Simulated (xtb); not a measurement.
BSiH3OF: geometry relaxation (part 1 of 2)

BSiH3OF, multiplicity 2, computed with GFN2-xTB (xtb 6.7.1).

The geometry comes from this level: GFN2-xTB.

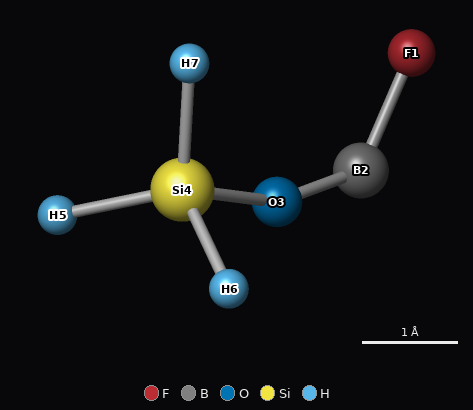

Fig. 1: The input geometry (ball-and-stick view, seen at a tilt; atoms are numbered from 1 in the order of the input).

**The input (input.xyz)**
```
7

F      1.48578000    -1.72057000     1.30685000
B      0.18562000    -1.37572000     1.37046000
O     -0.28395000    -0.46001000     0.56894000
Si    -0.32043000     0.67866000    -0.60156000
H     -1.30289000     0.14826000    -1.54278000
H     -0.75703000     1.87224000     0.11762000
H      0.99289000     0.85715000    -1.21954000
```

**File .CHRG**
```
0
```

**File .UHF**
```
1
```

Run as:
```bash
xtb input.xyz -o vtight --gfn 2 | tee out.txt
```

**Log**
```
* xtb version 6.7.1
   ID    Z sym.   atoms
    1    9 F      1
    2    5 B      2
    3    8 O      3
    4   14 Si     4
    5    1 H      5-7

           -------------------------------------------------
          |                Calculation Setup                |
           -------------------------------------------------

          program call               : xtb input.xyz -o vtight --gfn 2
          coordinate file            : input.xyz
          omp threads                :                     1

           -------------------------------------------------
          |                 G F N 2 - x T B                 |
           -------------------------------------------------

      * Hamiltonian:
        H0-scaling (s, p, d)           1.850000    2.230000    2.230000
        zeta-weighting                 0.500000
      * Dispersion:
        s8                             2.700000
        a1                             0.520000
        a2                             5.000000
        s9                             5.000000
      * Repulsion:
        kExp                           1.500000    1.000000
        rExp                           1.000000
      * Coulomb:
        alpha                          2.000000
        third order                    shell-resolved
        anisotropic                    true
        a3                             3.000000
        a5                             4.000000
        cn-shift                       1.200000
        cn-exp                         4.000000
        max-rad                        5.000000

          ...................................................
          :                      SETUP                      :
          :.................................................:
          :  # basis functions                  25          :
          :  # atomic orbitals                  24          :
          :  # shells                           12          :
          :  # electrons                        23          :
          :  max. iterations                   250          :
          :  Hamiltonian                  GFN2-xTB          :
          :  restarted?                      false          :
          :  GBSA solvation                  false          :
          :  PC potential                    false          :
          :  electronic temp.          300.0000000     K    :
          :  accuracy                    1.0000000          :
          :  -> integral cutoff          0.2500000E+02      :
          :  -> integral neglect         0.1000000E-07      :
          :  -> SCF convergence          0.1000000E-05 Eh   :
          :  -> wf. convergence          0.1000000E-03 e    :
          :  Broyden damping             0.4000000          :
          :  net charge                          0          :
          :  unpaired electrons                  1          :
          ...................................................

 iter      E             dE          RMSdq      gap      omega  full diag
   1    -13.3364257 -0.133364E+02  0.942E+00    1.48       0.0  T
   2    -13.4234333 -0.870075E-01  0.584E+00    2.03       1.0  T
   3    -13.4255303 -0.209699E-02  0.187E+00    2.31       1.0  T
   4    -13.4285400 -0.300968E-02  0.135E+00    2.64       1.0  T
   5    -13.4308613 -0.232132E-02  0.584E-01    2.59       1.0  T
   6    -13.4308930 -0.317062E-04  0.104E-01    2.53       1.0  T
   7    -13.4308741  0.189113E-04  0.888E-02    2.54       1.0  T
   8    -13.4309083 -0.342477E-04  0.390E-02    2.52       1.0  T
   9    -13.4309158 -0.749632E-05  0.115E-02    2.53       3.3  T
  10    -13.4309168 -0.973061E-06  0.299E-03    2.53      12.6  T
  11    -13.4309168 -0.635436E-07  0.120E-03    2.53      31.4  T
  12    -13.4309169 -0.473339E-08  0.133E-04    2.53     284.3  T
  13    -13.4309169 -0.102267E-09  0.365E-05    2.53    1036.0  T

   *** convergence criteria satisfied after 13 iterations ***

         #    Occupation            Energy/Eh            Energy/eV
      -------------------------------------------------------------
         1        2.0000           -0.7968774             -21.6841
       ...           ...                  ...                  ...
         6        2.0000           -0.5259647             -14.3122
         7        2.0000           -0.5183610             -14.1053
         8        2.0000           -0.4928202             -13.4103
         9        2.0000           -0.4830237             -13.1437
        10        2.0000           -0.4311244             -11.7315
        11        2.0000           -0.4294745             -11.6866
        12        1.0000           -0.3002472              -8.1701 (HOMO)
        13                         -0.2072672              -5.6400 (LUMO)
        14                         -0.1881803              -5.1206
        15                         -0.1721090              -4.6833
        16                         -0.1676608              -4.5623
        17                         -0.0267185              -0.7270
       ...                                ...                  ...
        24                          0.8422930              22.9200
      -------------------------------------------------------------
                  HL-Gap            0.0929800 Eh            2.5301 eV
             Fermi-level           -0.3093090 Eh           -8.4167 eV

 SCC (total)                   0 d,  0 h,  0 min,  0.008 sec
 SCC setup                      ...        0 min,  0.000 sec (  1.532%)
 Dispersion                     ...        0 min,  0.000 sec (  0.626%)
 classical contributions        ...        0 min,  0.000 sec (  0.253%)
 integral evaluation            ...        0 min,  0.001 sec ( 12.466%)
 iterations                     ...        0 min,  0.005 sec ( 59.097%)
 molecular gradient             ...        0 min,  0.002 sec ( 23.146%)
 printout                       ...        0 min,  0.000 sec (  2.550%)

         :::::::::::::::::::::::::::::::::::::::::::::::::::::
         ::                     SUMMARY                     ::
         :::::::::::::::::::::::::::::::::::::::::::::::::::::
         :: total energy             -13.356677248129 Eh    ::
         :: gradient norm              0.000553442660 Eh/a0 ::
         :: HOMO-LUMO gap              2.530114297227 eV    ::
         ::.................................................::
         :: SCC energy               -13.430916055371 Eh    ::
         :: -> isotropic ES            0.060942117949 Eh    ::
         :: -> anisotropic ES         -0.001686991051 Eh    ::
         :: -> anisotropic XC         -0.003128623023 Eh    ::
         :: -> dispersion             -0.003298979057 Eh    ::
         :: repulsion energy           0.074238807242 Eh    ::
         :: add. restraining           0.000000000000 Eh    ::
         :: total charge               0.000000000000 e     ::
         :::::::::::::::::::::::::::::::::::::::::::::::::::::

      -----------------------------------------------------------
     |                   =====================                   |
     |                        A N C O P T                        |
     |                   =====================                   |
     |               Approximate Normal Coordinate               |
     |                Rational Function Optimizer                |
      -----------------------------------------------------------
      -----------------------------------------------------------
     |                   =====================                   |
     |                        A N C O P T                        |
     |                   =====================                   |
     |               Approximate Normal Coordinate               |
     |                Rational Function Optimizer                |
      -----------------------------------------------------------

          ...................................................
          :                      SETUP                      :
          :.................................................:
          :   optimization level         verytight          :
          :   max. optcycles                   200          :
          :   ANC micro-cycles                  20          :
          :   degrees of freedom                15          :
          :.................................................:
          :   RF solver                   davidson          :
          :   write xtbopt.log                true          :
          :   linear?                        false          :
          :   energy convergence         0.1000000E-06 Eh   :
          :   grad. convergence          0.2000000E-03 Eh/α :
          :   maxmium RF displ.          1.0000000          :
          :   Hlow (freq-cutoff)         0.1000000E-01      :
          :   Hmax (freq-cutoff)         5.0000000          :
          :   S6 in model hess.         20.0000000          :
          ...................................................

generating ANC from exact Hessian ...
Using Lindh-Hessian (1995)
 Shifting diagonal of input Hessian by    9.5504137870729665E-003
 Lowest  eigenvalues of input Hessian
    0.000000    0.000000    0.000000    0.000000    0.000000    0.000000
    0.010000    0.010322    0.029928    0.032695    0.034368    0.048292
    0.064537    0.096564    0.265922    0.430574    0.642864    0.693400
 Highest eigenvalues
    0.430574    0.642864    0.693400    0.795223    1.449101    2.231694

........................................................................
.............................. CYCLE    1 ..............................
........................................................................

 iter      E             dE          RMSdq      gap      omega  full diag
   1    -13.4309169 -0.134309E+02  0.157E-05    2.53       0.0  T
   2    -13.4309169 -0.961009E-12  0.514E-06    2.53    7353.7  T
   3    -13.4309169 -0.230926E-13  0.230E-06    2.53   16455.5  T
     SCC iter.                  ...        0 min,  0.002 sec
     gradient                   ...        0 min,  0.002 sec
 * total energy  :   -13.3566772 Eh     change       -0.2406964E-11 Eh
   gradient norm :     0.0005531 Eh/α   predicted     0.0000000E+00 (-100.00%)
   displ. norm   :     0.0045917 α      lambda       -0.2949387E-06
   maximum displ.:     0.0036524 α      in ANC's #2, #1, #3, ...

........................................................................
.............................. CYCLE    2 ..............................
........................................................................

 iter      E             dE          RMSdq      gap      omega  full diag
   1    -13.4309213 -0.134309E+02  0.178E-02    2.53       0.0  T
   2    -13.4309213 -0.145693E-07  0.111E-02    2.53       3.4  T
   3    -13.4309213 -0.932562E-09  0.926E-04    2.53      40.8  T
   4    -13.4309213 -0.396550E-09  0.425E-04    2.53      88.8  T
     SCC iter.                  ...        0 min,  0.002 sec
     gradient                   ...        0 min,  0.003 sec
 * total energy  :   -13.3566774 Eh     change       -0.1969985E-06 Eh
   gradient norm :     0.0002236 Eh/α   predicted    -0.1491312E-06 ( -24.30%)
   displ. norm   :     0.0028005 α      lambda       -0.1270506E-06
   maximum displ.:     0.0022996 α      in ANC's #1, #2, #3, ...

........................................................................
.............................. CYCLE    3 ..............................
........................................................................

 iter      E             dE          RMSdq      gap      omega  full diag
   1    -13.4309327 -0.134309E+02  0.134E-02    2.53       0.0  T
   2    -13.4309327 -0.755114E-08  0.847E-03    2.53       4.5  T
   3    -13.4309327  0.135509E-09  0.753E-04    2.53      50.2  T
   4    -13.4309327 -0.751108E-09  0.421E-04    2.53      89.8  T
     SCC iter.                  ...        0 min,  0.002 sec
     gradient                   ...        0 min,  0.002 sec
 * total energy  :   -13.3566775 Eh     change       -0.7908894E-07 Eh
   gradient norm :     0.0000568 Eh/α   predicted    -0.6282893E-07 ( -20.56%)
   displ. norm   :     0.0008395 α      lambda       -0.9517272E-08
   maximum displ.:     0.0005519 α      in ANC's #2, #4, #8, ...

   *** GEOMETRY OPTIMIZATION CONVERGED AFTER 3 ITERATIONS ***

------------------------------------------------------------------------
 total energy gain   :        -0.0000003 Eh       -0.0002 kcal/mol
 total RMSD          :         0.0013787 a0        0.0007 Å
 total power (kW/mol):        -0.0002416 (step)   -0.0406 (real)
------------------------------------------------------------------------
```

The xtb run behind this (7 atoms in its input) took 0.09 s (wall time) on one thread of Intel Xeon at 2.5 GHz (Skylake/Cascade Lake). The host was shared, so the time is rough.
